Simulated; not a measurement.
## Electronic structure of CH7FSiSn (SMILES [CH3][SnH]([F])[SiH3]) in real space

Input file:

```
crystal:
  periodic: [false, false, false]
  atoms:
    - {symbol: C, position_ang: [-0.041572, 1.774917, 0.901423]}
    - {symbol: Sn, position_ang: [0.242271, -0.331189, 0.739573]}
    - {symbol: F, position_ang: [2.164725, -0.538692, 0.886532]}
    - {symbol: Si, position_ang: [-0.331791, -1.399563, -1.523094]}
    - {symbol: H, position_ang: [-1.105328, 2.016206, 0.891703]}
    - {symbol: H, position_ang: [0.396844, 2.120064, 1.837837]}
    - {symbol: H, position_ang: [0.448793, 2.275509, 0.067084]}
    - {symbol: H, position_ang: [-0.356933, -1.168085, 2.108345]}
    - {symbol: H, position_ang: [-1.801188, -1.322587, -1.742707]}
    - {symbol: H, position_ang: [0.359489, -0.660714, -2.610539]}
    - {symbol: H, position_ang: [0.090090, -2.822966, -1.535456]}
basis:
  gaussian: {orbitals: def2-TZVPP}
hamiltonian: {xc: pbe0, dispersion: d4}
output: {orbitals: {seedname: orbitals}}
```

Launched as:

```sh
dft run in.yaml --threads 4 --pin off --events-out ev --progress --plain --max-ram 10444MiB
```

Geometry: PBE0-D4/def2-TZVP; core potentials replace the inner electrons of Sn.

These are results of RKS PBE0-D4/def2-TZVPP, not measurements.

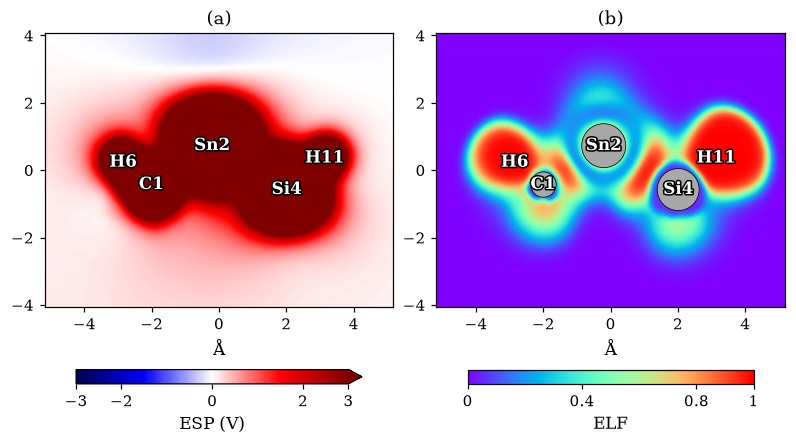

Figure 1. (a) electrostatic potential; (b) ELF on the plane of atoms C1, Sn2 and Si4. Grey discs cover the atomic cores in the ELF map.

Q: What do the fields say about this system?

A: The section cuts through C, Sn, Si and H sites. C–Sn (2.13 Å): the ELF peaks at about 0.90 in the valence shell of C, 0.7 Å from its nucleus, and drops to about 0.20 between the two atoms. Si–Sn (2.57 Å): the ELF peaks at about 0.95 between the atoms (a covalent bond). C–H (1.09 Å): the ELF climbs to about 1 towards the hydrogen, as it does in any bond to H (a covalent bond by its length). Si–H (1.48 Å): the ELF climbs to about 1 towards the hydrogen. The potential has no marked negative region in this plane.

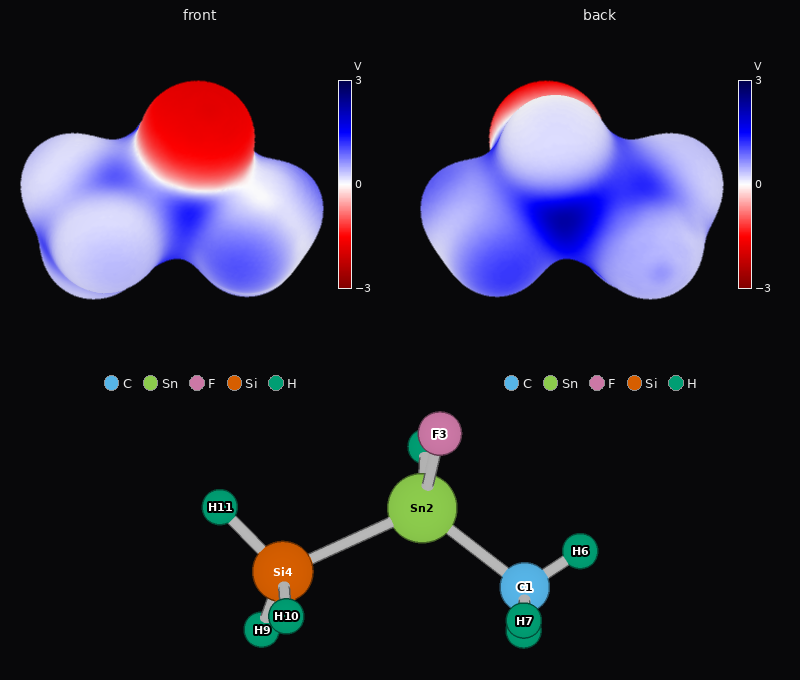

Figure 2. The molecular electrostatic potential painted on the density surface at 0.002 e/bohr³, seen from the front and from behind; red is negative and blue positive. The bare structure is drawn below in the same view.

Q: Where is the surface potential most negative and most positive?

A: The most negative region (about −1.8 V) lies over F3, the most positive (about +2.1 V) over Sn2.

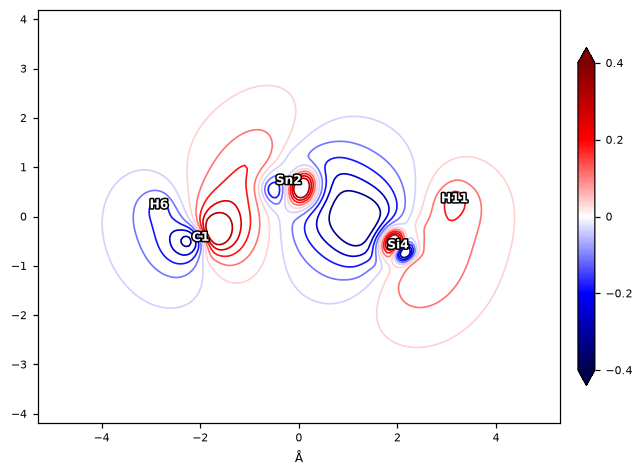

Figure 3. The HOMO on the plane of atoms C1, Sn2 and Si4 (values in Å⁻³ᐟ²; the overall sign is arbitrary).

Q: Where does this orbital lie, and at what energy?

A: It lies mainly on Si4 (about 30 %), Sn2 (about 30 %), C1 (about 15 %) and F3 (about 10 %). Its energy is −7.96 eV.

Run time: the PBE0-D4/def2-TZVPP single point behind this (11 atoms in its input) took 3.1 s of wall time on 4 threads of AMD EPYC 7B13. The host was shared with other jobs. The program was a development build.
